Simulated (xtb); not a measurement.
## Run report: C2H10NSi (charge +2), energy and gradient calculation

The run: energy and gradient calculation of C2H10NSi, charge +2, multiplicity 2. Method and program: GFN0-xTB (xtb 6.7.1).

The geometry is that of the parent species in another charge or spin state. The geometry comes from this level: GFN2-xTB.

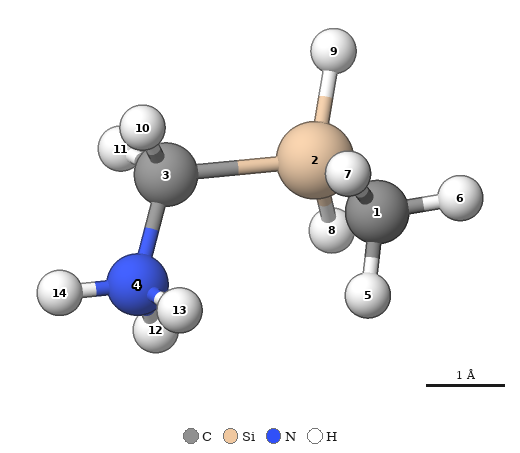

Fig. 1: The structure (ball-and-stick view, seen at a tilt; atoms are numbered from 1 in the order of the input). Bond lengths as drawn: C–H 1.09 Å, C–N 1.49 Å, C–Si 1.90 to 1.96 Å, H–N 1.03 Å and H–Si 1.45 to 1.47 Å.

## Input file (coord)
```
$coord
     -2.174186598166      1.920301893322      2.020967603981  c
     -0.519674684272     -1.255685215291      2.019172364163  si
      2.093060655636     -0.878231319159     -0.580977399755  c
      0.967879926511     -0.217809833124     -3.080839398239  n
     -3.270605695674      2.285661542257      0.318022009513  h
     -3.504931735127      2.006530096389      3.581087697950  h
     -0.861752907352      3.481499131182      2.284754473718  h
     -2.138886514158     -3.245169982036      0.967010652493  h
      0.783556040315     -1.908226543386      4.344196901596  h
      3.423994765209      0.602293510441     -0.070883626935  h
      3.173341492039     -2.611261353530     -0.801017109706  h
     -0.235592155957     -1.631400563389     -3.646680091735  h
     -0.059242914007      1.420223668962     -2.904055519280  h
      2.323021427741      0.031293864624     -4.450777455025  h
$end
```

Hardware: 1 thread of Intel Xeon (Sapphire Rapids), 288 GiB of memory available, shared host.

Command:
```bash
xtb --gfn 0 -c 2 --uhf 1 --grad -- coord | tee run.log
```

## What the program printed
```
* xtb version 6.7.1
   ID    Z sym.   atoms
    1    6 c      1, 3
    2   14 si     2
    3    7 n      4
    4    1 h      5-14

           -------------------------------------------------
          |                Calculation Setup                |
           -------------------------------------------------

          program call               : xtb --gfn 0 -c 2 --uhf 1 --grad -- coord
          coordinate file            : coord
          omp threads                :                     1

           -------------------------------------------------
          |                 G F N 0 - x T B                 |
           -------------------------------------------------

      * Hamiltonian:
        H0-scaling (s, p, d)           2.000000    2.486800    2.270000
        zeta-weighting                 1.000000
      * Dispersion:
        s8                             2.850000
        a1                             0.800000
        a2                             4.600000
        s9                             0.000000
      * Repulsion:
        kExp                           1.500000
        rExp                           1.000000
      * Coulomb:
        alpha                          0.000000
        third order                    atomic
        anisotropic                    false
      * Polar bond correction:
        rad-shift                      0.053700
        strength                      -0.012900
        en-exp                         3.484700
        en-scale                       0.509700

          ...................................................
          :                      SETUP                      :
          :.................................................:
          :  # basis functions                  42          :
          :  # atomic orbitals                  41          :
          :  # shells                           29          :
          :  # electrons                        25          :
          :  electronic temp.          300.0000000     K    :
          :  accuracy                    1.0000000          :
          :  -> integral cutoff          0.2500000E+02      :
          :  -> integral neglect         0.1000000E-07      :
          ...................................................
  Checking positiv definite overlap ...  done.

         #    Occupation            Energy/Eh            Energy/eV
      -------------------------------------------------------------
         1        2.0000           -0.7039318             -19.1550
       ...           ...                  ...                  ...
         7        2.0000           -0.5340877             -14.5333
         8        2.0000           -0.5292664             -14.4021
         9        2.0000           -0.5258775             -14.3099
        10        2.0000           -0.5110317             -13.9059
        11        2.0000           -0.4784053             -13.0181
        12        1.9999           -0.4487364             -12.2107
        13        1.0001           -0.4302852             -11.7087 (HOMO)
        14                         -0.2307035              -6.2778 (LUMO)
        15                         -0.2252758              -6.1301
        16                         -0.2126880              -5.7875
        17                         -0.1888520              -5.1389
        18                         -0.1571138              -4.2753
       ...                                ...                  ...
        41                          0.9093021              24.7434
      -------------------------------------------------------------
                  HL-Gap            0.1995817 Eh            5.4309 eV
             Fermi-level            0.0000000 Eh            0.0000 eV

 EHT (total)                   0 d,  0 h,  0 min,  0.003 sec
 EHT setup                      ...        0 min,  0.000 sec (  2.458%)
 Coordination number            ...        0 min,  0.000 sec (  1.342%)
 EEQ model density              ...        0 min,  0.000 sec (  1.316%)
 D4 Dispersion                  ...        0 min,  0.000 sec (  4.421%)
 Integral evaluation            ...        0 min,  0.001 sec ( 29.146%)
 Cholesky factorization         ...        0 min,  0.000 sec (  1.200%)
 Zeroth order Hamiltonian       ...        0 min,  0.000 sec ( 10.985%)
 Gradient calculation           ...        0 min,  0.002 sec ( 45.345%)

         :::::::::::::::::::::::::::::::::::::::::::::::::::::
         ::                     SUMMARY                     ::
         :::::::::::::::::::::::::::::::::::::::::::::::::::::
         :: total energy             -10.856918533749 Eh    ::
         :: gradient norm              0.068153640566 Eh/a0 ::
         :: HOMO-LUMO gap              5.430895117874 eV    ::
         ::.................................................::
         :: H0 energy                -13.854203775604 Eh    ::
         :: repulsion energy           0.201259591344 Eh    ::
         :: electrostat energy         2.811148011703 Eh    ::
         :: -> Gsolv                   0.000000000000 Eh    ::
         ::    -> Gsasa                0.000000000000 Eh    ::
         ::    -> Gshift               0.000000000000 Eh    ::
         :: dispersion energy         -0.002437290635 Eh    ::
         :: short-range corr.         -0.012685070557 Eh    ::
         :: add. restraining           0.000000000000 Eh    ::
         :: total charge               2.000000000000 e     ::
         :::::::::::::::::::::::::::::::::::::::::::::::::::::

           -------------------------------------------------
          |                Property Printout                |
           -------------------------------------------------

    * Orbital Energies and Occupations

         #    Occupation            Energy/Eh            Energy/eV
      -------------------------------------------------------------
         1        2.0000           -0.7039318             -19.1550
         2        2.0000           -0.6350647             -17.2810
         3        2.0000           -0.6151066             -16.7379
         4        2.0000           -0.5903958             -16.0655
         5        2.0000           -0.5756312             -15.6637
         6        2.0000           -0.5644242             -15.3588
         7        2.0000           -0.5340877             -14.5333
         8        2.0000           -0.5292664             -14.4021
         9        2.0000           -0.5258775             -14.3099
        10        2.0000           -0.5110317             -13.9059
        11        2.0000           -0.4784053             -13.0181
        12        1.9999           -0.4487364             -12.2107
        13        1.0001           -0.4302852             -11.7087 (HOMO)
        14                         -0.2307035              -6.2778 (LUMO)
        15                         -0.2252758              -6.1301
        16                         -0.2126880              -5.7875
        17                         -0.1888520              -5.1389
        18                         -0.1571138              -4.2753
        19                         -0.1391936              -3.7877
        20                         -0.1383800              -3.7655
        21                         -0.1118328              -3.0431
        22                         -0.1056669              -2.8753
        23                         -0.0967651              -2.6331
        24                         -0.0932876              -2.5385
       ...                                ...                  ...
        41                          0.9093021              24.7434
      -------------------------------------------------------------
                  HL-Gap            0.1995817 Eh            5.4309 eV
             Fermi-level            0.0000000 Eh            0.0000 eV

     #   Z          covCN         q      C6AA      α(0)
     1   6 c        3.650    -0.700    43.782     9.609
     2  14 si       3.583     0.577   135.752    21.615
     3   6 c        3.617    -0.154    26.746     7.538
     4   7 n        3.488    -1.206    62.357    11.824
     5   1 h        0.925     0.352     0.573     1.184
     6   1 h        0.925     0.395     0.484     1.088
     7   1 h        0.925     0.365     0.545     1.155
     8   1 h        0.917     0.117     1.636     2.000
     9   1 h        0.921     0.125     1.574     1.962
    10   1 h        0.925     0.289     0.741     1.346
    11   1 h        0.925     0.304     0.697     1.306
    12   1 h        0.859     0.505     0.328     0.897
    13   1 h        0.859     0.474     0.365     0.946
    14   1 h        0.859     0.556     0.276     0.823

 Mol. C6AA /au·bohr⁶  :       1539.126017
 Mol. C8AA /au·bohr⁸  :      50950.186023
 Mol. α(0) /au        :         63.294275

Wiberg/Mayer (AO) data.
largest (>0.10) Wiberg bond orders for each atom

 ---------------------------------------------------------------------------
     #   Z sym  total        # sym  WBO       # sym  WBO       # sym  WBO
 ---------------------------------------------------------------------------
     1   6 c    3.929 --     7 h    0.954     5 h    0.952     6 h    0.948
                             2 si   0.896     3 c    0.115
     2  14 si   3.438 --     1 c    0.896     9 h    0.892     8 h    0.887
                             3 c    0.597
     3   6 c    3.664 --     4 n    1.004    11 h    0.959    10 h    0.959
                             2 si   0.597     1 c    0.115
     4   7 n    3.896 --     3 c    1.004    12 h    0.968    13 h    0.965
                            14 h    0.944
     5   1 h    0.983 --     1 c    0.952
     6   1 h    0.986 --     1 c    0.948
     7   1 h    0.984 --     1 c    0.954
     8   1 h    0.922 --     2 si   0.887
     9   1 h    0.926 --     2 si   0.892
    10   1 h    0.987 --     3 c    0.959
    11   1 h    0.986 --     3 c    0.959
    12   1 h    0.972 --     4 n    0.968
    13   1 h    0.969 --     4 n    0.965
    14   1 h    0.966 --     4 n    0.944
 ---------------------------------------------------------------------------

Topologies differ in total number of bonds
Writing topology from bond orders to xtbtopo.mol

 dipole moment from electron density (au)
     X       Y       Z
   1.2623  -0.5804  -2.1528  total (Debye):    6.512

           -------------------------------------------------
          | TOTAL ENERGY              -10.856918533749 Eh   |
          | GRADIENT NORM               0.068153640566 Eh/α |
          | HOMO-LUMO GAP               5.430895117874 eV   |
           -------------------------------------------------

------------------------------------------------------------------------
------------------------------------------------------------------------
 total:
 *  cpu-time:     0 d,  0 h,  0 min,  0.014 sec
 * ratio c/w:     0.999 speedup
 SCF:
 *  cpu-time:     0 d,  0 h,  0 min,  0.004 sec
 * ratio c/w:     1.000 speedup
```

## Standard error
```
normal termination of xtb
```

## Results in brief

```csv
quantity,value
outcome,converged
electrons treated,25
total energy,−10.856919 hartree
dispersion energy,−0.002437 hartree
basis functions,42
largest force,2.700 eV/Å
peak memory,0.068 GiB
```
